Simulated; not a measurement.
# ClFH5HfO2Si: the cost of one run

All numbers below are computed with an electronic-structure code (UKS PBE/def2-SVP).

## (1) Starting point

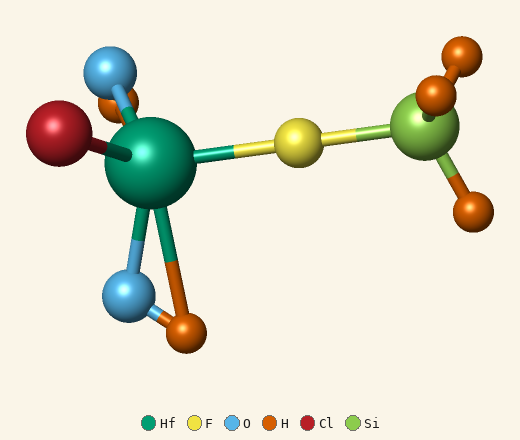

The starting structure, seen from a chosen angle (hafnium teal, fluorine yellow, oxygen blue, hydrogen orange, chlorine red, silicon green).

Coordinates:

```xyz
11

Hf    0.0000    0.0000    0.0000
F     0.0000    0.0000    2.2300
O     1.9520    0.0000   -0.6893
H     2.2684   -0.9521   -0.8060
Cl   -1.1869    2.0563   -0.8392
O    -0.9750   -1.6891   -0.6893
H    -1.4296   -2.1548    0.0831
Si    0.0000    0.0000    4.1200
H    -0.7436   -1.1581    4.6074
H     1.3747   -0.0649    4.6074
H    -0.6311    1.2230    4.6074
```

## (2) A restrained relaxation towards end A

Springs on the bonds that form and break draw the guess towards this end; the thresholds are loose.

input.yaml

```yaml
crystal:
  periodic: [false, false, false]
  atoms:
    - { symbol: Hf, position_ang: [0.0, 0.0, 0.0] }
    - { symbol: F, position_ang: [0.0, 0.0, 2.23] }
    - { symbol: O, position_ang: [1.952, 0.0, -0.6893] }
    - { symbol: H, position_ang: [2.2684, -0.9521, -0.806] }
    - { symbol: Cl, position_ang: [-1.1869, 2.0563, -0.8392] }
    - { symbol: O, position_ang: [-0.975, -1.6891, -0.6893] }
    - { symbol: H, position_ang: [-1.4296, -2.1548, 0.0831] }
    - { symbol: Si, position_ang: [0.0, 0.0, 4.12] }
    - { symbol: H, position_ang: [-0.7436, -1.1581, 4.6074] }
    - { symbol: H, position_ang: [1.3747, -0.0649, 4.6074] }
    - { symbol: H, position_ang: [-0.6311, 1.223, 4.6074] }
magnetization:
  spin_polarized: true
  initial_magnetization: 1
basis:
  gaussian: { orbitals: def2-SVP }
hamiltonian:
  xc: pbe
relax:
  f_tol: 0.15
  max_steps: 25
  restrain:
    - { distance: [1, 7], at: 2.79, k: 30.0 }
    - { distance: [0, 1], at: 1.98, k: 30.0 }
```

Launch:

```
> dft run input.yaml --threads 4 --pin off --max-ram 5120MiB --backend cpu --events-out ev --progress --plain --runs-dir out
```

**Question.** How long does this run take on 4 threads of Intel Xeon Platinum 8488C (Sapphire Rapids), shared host, and how much memory does it need?

About 38 s, with a peak of 0.31 GiB.
